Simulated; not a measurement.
Run report: I, geometry relaxation (part 1 of 2)

I (I4₁/amd, 2 atoms in the cell), computed with DFT, PBE, PAW with the program's default frozen-core files, scalar-relativistic, no spin polarisation.

Its volume is 0.85 times that of the source entry. It belongs to a series of runs on one base structure; here: shape and atoms relaxed at 0.85 of the volume. Figures and captions count atoms from 1; the log counts them from 0 in places.

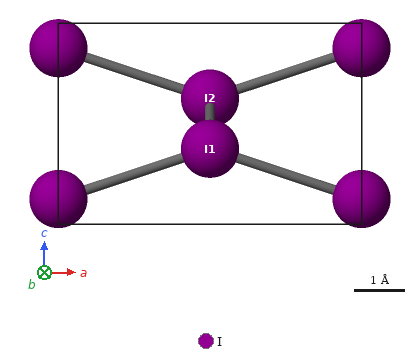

Figure 1. The input geometry (ball-and-stick view of the cell 2 times as large as that of the calculation, set on its symmetry axes, along the b axis; atoms are numbered from 1 in the order of the input). An atom can appear more than once, as a periodic image.

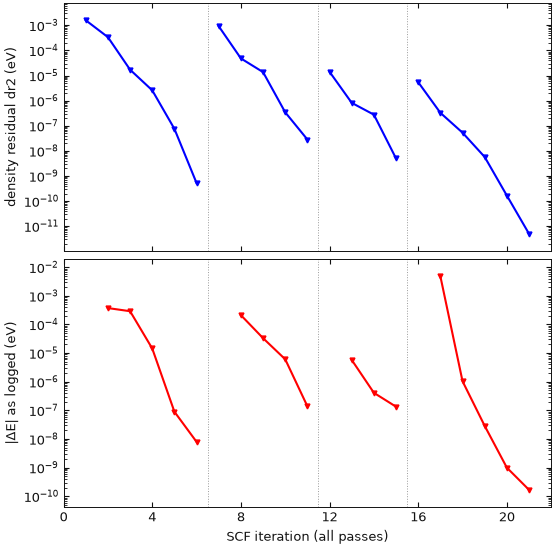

Figure 2. Convergence of the self-consistent field: density residual dr2 and size of the energy change against the SCF iteration. The dotted lines part the SCF passes of the relaxation: geometry steps, rejected trials and re-solves on a re-selected basis. The passes take 6, 5, 4 and 6 iterations.

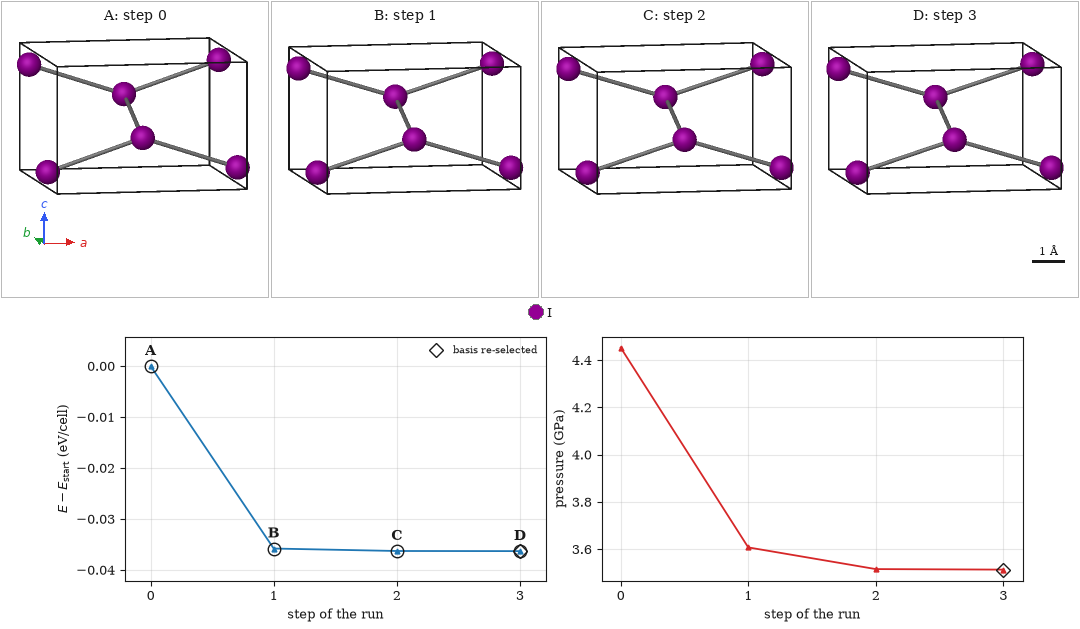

Figure 3. Frames of the relaxation (ball-and-stick view of the cell 2 times as large as that of the calculation, set on its symmetry axes, seen slightly off an axis) above the curves, on which the letters mark them (the first geometry is step 0 here and step 1 in the log).

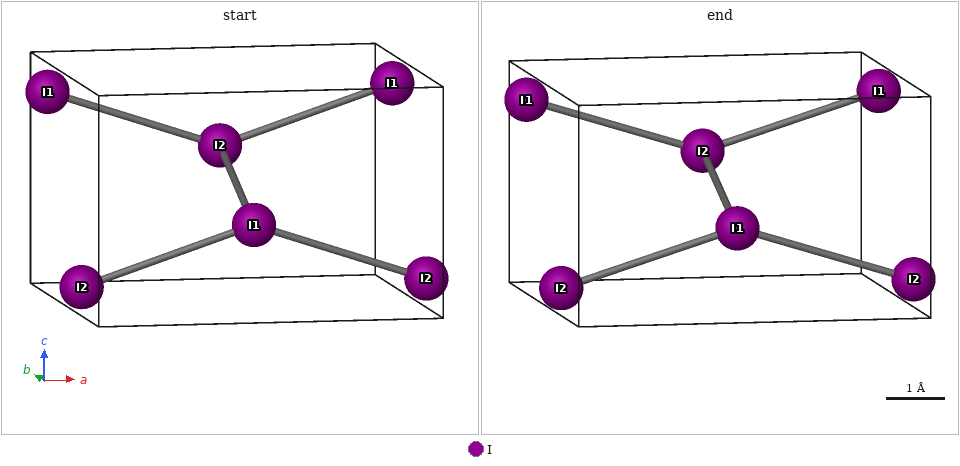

Figure 4. Before (left) and after (right) the relaxation, at one scale (ball-and-stick view of the cell 2 times as large as that of the calculation, set on its symmetry axes, seen slightly off an axis). The atoms keep their places relative to the cell (all moves are under 0.005 Å). The drawn cell changes at constant volume: a = b 6.067 → 6.200 Å (+2.2 %), c 4.025 → 3.854 Å (−4.3 %). Among the contacts that change: I1–I2 3.196 → 3.246 Å. Among the angles that change: I2–I1–I2 143.3° → 145.5°. The space group stays I4_1/amd (No. 141). After 2 geometry steps the energy has fallen by 36.3 meV per cell of the calculation. All forces vanish by symmetry, so only the cell relaxes. The pressure goes from 4.45 to 3.51 GPa. A last SCF at the same geometry on a re-selected plane-wave basis shifts the energy by next to nothing (0.0 meV per cell of the calculation). (Atoms are counted from 1 in the order of the input.)

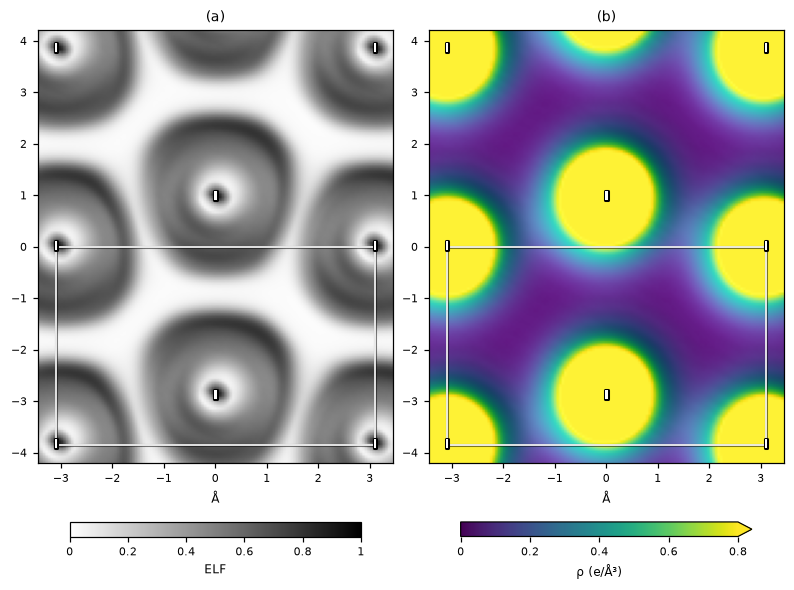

Figure 5. (a) electron localisation function; (b) valence electron density on the (100) plane of the conventional cell. I–I (3.25 Å): the density is about 0.2 e/Å³ at the midpoint; the ELF peaks at about 0.60 between the atoms. Away from the nuclei the density in this plane falls to 0.04 e/Å³ at its lowest. In a PAW calculation such maps are meaningful between the atoms, not at the nuclei.

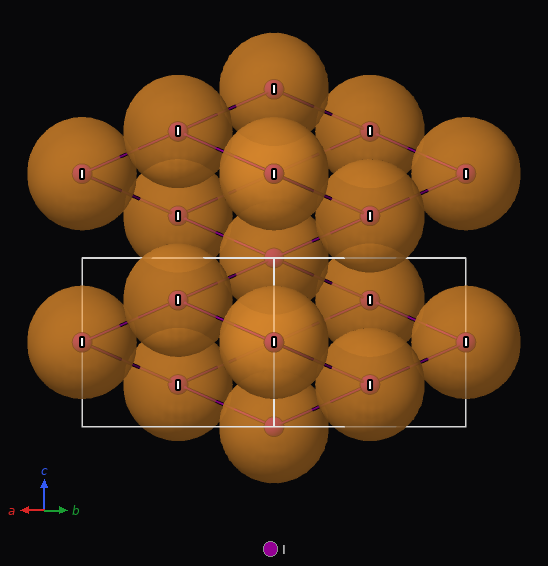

Figure 6. Isosurface of the valence electron density at 0.3 e/Å³ (orange), seen along [110]. Sticks mark near contacts. The outline is the cell set on symmetry axes. At this value the density breaks into separate islands; it holds about 85 % of the electrons treated as valence. It is pinched off along the I–I (3.25 Å) contacts. On the grid the lowest density along these lines, outside the cores, is 0.2 e/Å³ (I–I, 3.25 Å).

The input that produced these results follows, with the program's output.

Input
```yaml
crystal:
  lattice:
    - [-3.0334529808, 3.0334529808, 2.0124142658]
    - [3.0334529808, -3.0334529808, 2.0124142658]
    - [3.0334529808, 3.0334529808, -2.0124142658]
  atoms:
    - { symbol: I, position: [-0.375, -0.125, -0.25] }
    - { symbol: I, position: [0.375, 0.125, 0.25] }
kpoints:
  mp_grid: { grid: [12, 12, 12] }
scf:
  occupations: { method: fermi_dirac, width: 0.1 }
hamiltonian:
  xc: pbe
  pseudopotentials: { kind: paw }
output:
  forces: true
  stress: true
  write_density: true
  write_potential: true
  elf: true
  volumetric_format: npy
relax:
  f_tol: 0.005
  max_steps: 30
  cell: { stress_tol: 0.08, fix: [volume] }
```

Launched with:
```bash
dft run input.yaml --threads 1 --pin off --max-ram 2048MiB --backend cpu --events-out ev --progress --plain --runs-dir out
```

Output
```
Engine: dft, aarch64-unknown-linux-gnu
Pseudopotentials: kind: paw
Pseudopotential: I, paw, valence charge 17, recommended cutoff 420 eV (normal), I.paw
Functional definition: PBE
  parameter kappa = 0.804
  parameter beta = 0.06672455060314922
  exchange = pbe_x(kappa = kappa, mu = beta*pi^2/3)
  correlation = pbe_c(beta = beta)
Crystal: 2 atoms, lattice volume = 74.072 Å³
Basis set: ecut = 420 eV, 1439 PW (Γ), exchange–correlation on 64×64×64 points (8 copies of the dense FFT grid, shifted against one another)
Bands: 21, of which v1, the nominal top of the filled ones, is band 17 counted from 1 (16 counted from 0)
Symmetry: 16 space group operations
Space group: I41/amd (ITA 141), of the structure as read, at distance tolerance 4.2e-5 Å
k-points: 163 of 1728
Non-local potential: I, projectors of the file, l = 0: 2, l = 1: 2, l = 2: 2, l = 3: 2
PAW form: soft (Blöchl's): semilocal exchange-correlation on the pseudo side does not see the compensation charge
PAW one-centre angular grid: I, 590 points (default); XC on 64 Gauss nodes
Initial density: superposition of atomic densities (neutral atoms: chi_scale 0, normalization atom), corrected by the library's trained network
Initial wavefunctions: pseudopotential atomic-orbital guess
Functional: x = pbe(κ = 0.804, μ = 0.2195149727645171), c = pbe(β = 0.06672455060314922)
SCF iter   1: F=—  HF=-15024.944000 eV  |F-HF|=—  |Δ(HF+E_count)|=         —  Δρ=1.49e-3  dr2=1.59e-3  ethr=1.77e-3  ⟨swp⟩=6.5  Hψ=17714  notcnv=0
preconditioner: auto → LDOS  [metal: Δε(μ)=0.002 eV  Ē_g=10.381 eV  σ=0.100 eV  W_gap=0.01  n_scr=16 (ndim 8)  ℏωp=16.1 eV  f_vac=0.014  D(μ)=3.15/eV (n_scr^D=16)  β→1.0]
SCF iter   2: F=—  HF=-15024.943624 eV  |F-HF|=—  |Δ(HF+E_count)|=   3.75e-4  Δρ=8.84e-4  dr2=3.38e-4  ethr=4.67e-6  ⟨swp⟩=2.0  Hψ=7565  notcnv=0
SCF iter   3: F=—  HF=-15024.943333 eV  |F-HF|=—  |Δ(HF+E_count)|=   2.91e-4  Δρ=1.22e-4  dr2=1.71e-5  ethr=9.94e-7  ⟨swp⟩=2.0  Hψ=6239  notcnv=0
SCF iter   4: F=—  HF=-15024.943348 eV  |F-HF|=—  |Δ(HF+E_count)|=   1.45e-5  Δρ=4.57e-5  dr2=2.58e-6  ethr=5.03e-8  ⟨swp⟩=2.0  Hψ=4265  notcnv=0
iter 5 did not close the SCF: its close was put off for the readings that it lacked (scf_convergence_deferred on its scf_iter line)
SCF iter   5: F=-15024.943348 eV  HF=-15024.943348 eV  |F-HF|=1.86e-8  |Δ(HF+E_count)|=   8.95e-8  Δρ=9.55e-6  dr2=7.55e-8  ethr=7.59e-9  ⟨swp⟩=2.2  Hψ=5078  notcnv=0
SCF iter   6: F=-15024.943348 eV  HF=-15024.943348 eV  |F-HF|=3.51e-10  |Δ(HF+E_count)|=   7.93e-9  Δρ=1.14e-6  dr2=5.23e-10  ethr=2.22e-10  ⟨swp⟩=7.5  Hψ=22122  notcnv=0
SCF 1 converged in 6 iterations: F = -15024.943348 eV  dr2 = 5.23e-10
  greatest PAW one-centre occupation: 0.999 electrons in one spin orbital (limit 2), on the I atom at site 1 (counted from 0), in its partial waves of l = 2
relax step   1: F+E_penalty+E_count = -15024.94334773 eV  Δ(F+E_penalty+E_count) = +0.000e0 eV  max|allowed force component| = 1.735e-18 eV/Å  Δτ_max = 0.0000 Å  P = +4.453 GPa  Ω = 74.072 Å³  fix = [volume]  reactions: volume +4.453 GPa  (6 SCF iters, dr2 threshold 1.00e-7 eV, accepted)
Basis set: ecut = 420 eV, 1423 PW (Γ), exchange–correlation on 64×64×64 points (8 copies of the dense FFT grid, shifted against one another)
Initial density: handed on by an earlier stage of this run
Initial wavefunctions: those handed on with the density
iter 1 solved again at ethr=2.99e-6 eV; its pass at ethr=3.10e-3 eV (dr2=1.02e-3 eV) is discarded
SCF iter   1: F=—  HF=-15024.979327 eV  |F-HF|=—  |Δ(HF+E_count)|=         —  Δρ=1.02e-3  dr2=9.19e-4  ethr=2.99e-6  ⟨swp⟩=3.1  Hψ=24217  notcnv=0
preconditioner: auto → LDOS  [metal: Δε(μ)=0.008 eV  Ē_g=10.347 eV  σ=0.100 eV  W_gap=0.02  n_scr=16 (ndim 8)  ℏωp=16.1 eV  f_vac=0.024  D(μ)=3.12/eV (n_scr^D=16)  β→1.0]
SCF iter   2: F=—  HF=-15024.979115 eV  |F-HF|=—  |Δ(HF+E_count)|=   2.12e-4  Δρ=3.20e-4  dr2=4.81e-5  ethr=2.70e-6  ⟨swp⟩=3.0  Hψ=6473  notcnv=0
SCF iter   3: F=—  HF=-15024.979148 eV  |F-HF|=—  |Δ(HF+E_count)|=   3.33e-5  Δρ=1.27e-4  dr2=1.37e-5  ethr=1.41e-7  ⟨swp⟩=2.0  Hψ=6210  notcnv=0
SCF iter   4: F=—  HF=-15024.979142 eV  |F-HF|=—  |Δ(HF+E_count)|=   6.08e-6  Δρ=2.46e-5  dr2=3.43e-7  ethr=4.01e-8  ⟨swp⟩=2.0  Hψ=6223  notcnv=0
SCF iter   5: F=-15024.979142 eV  HF=-15024.979142 eV  |F-HF|=1.71e-9  |Δ(HF+E_count)|=   1.39e-7  Δρ=5.59e-6  dr2=2.84e-8  ethr=5.88e-10  ⟨swp⟩=9.7  Hψ=23526  notcnv=0
SCF 2 converged in 5 iterations: F = -15024.979142 eV  dr2 = 2.84e-8
relax step   2: F+E_penalty+E_count = -15024.97914238 eV  Δ(F+E_penalty+E_count) = -3.579e-2 eV  max|allowed force component| = 8.674e-19 eV/Å  Δτ_max = 0.0000 Å  P = +3.608 GPa  Ω = 74.072 Å³  energy of the carried Pulay correction = -3.158e-5 eV  fix = [volume]  reactions: volume +3.608 GPa  (5 SCF iters, dr2 threshold 2.00e-7 eV, accepted)
iter 1 solved again at ethr=1.62e-7 eV; its pass at ethr=3.10e-3 eV (dr2=5.50e-5 eV) is discarded
```

Time and hardware: a run of the calculation behind this (2 atoms in its input) took 58 s (wall time) on one thread of Arm Neoverse V1, with a peak memory of 0.5 GiB. The host was shared, so the time is rough. The program was a development build.
